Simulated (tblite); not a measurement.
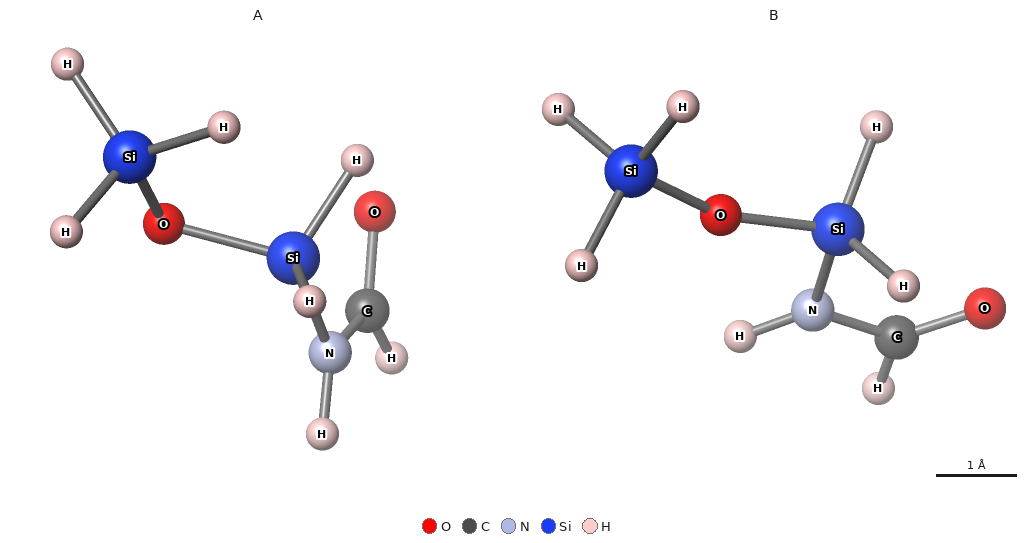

Two geometries of CH₇NO₂Si₂, drawn at one scale. One is the start of a relaxation, the other its converged end. Style: ball-and-stick. Shown from a free direction.

Computed with GFN2-xTB geometry optimisation, gas phase in tblite 0.8.0. 

> Which geometry has the lower energy?

Structure B is the relaxed one. The atom that moves furthest after the best rigid fit is an H atom (1.87 Å). By element the largest moves are H 1.87 Å, O 1.80 Å, N 0.73 Å, Si 0.53 Å, C 0.44 Å. Some distances before and after: Si–Si 2.745 → 3.173 Å, O–Si 1.717 → 1.623 Å, O–Si 1.700 → 1.616 Å, C–N 1.417 → 1.340 Å. Bond angles that change, for instance: Si–O–Si 106.9° → 157.0°, N–C–H 124.2° → 115.1°, N–Si–O 110.5° → 101.8°. Among other motions, groups turn about N–Si by about 90°. After 163 geometry steps the energy has fallen by 28.9 kcal/mol.

The GFN2-xTB geometry optimisation behind this (13 atoms in its input) took 0.97 s (wall time) on one thread of Arm Neoverse V1, with a peak memory of 0.18 GiB. The host was shared with other jobs, which can slow a run.
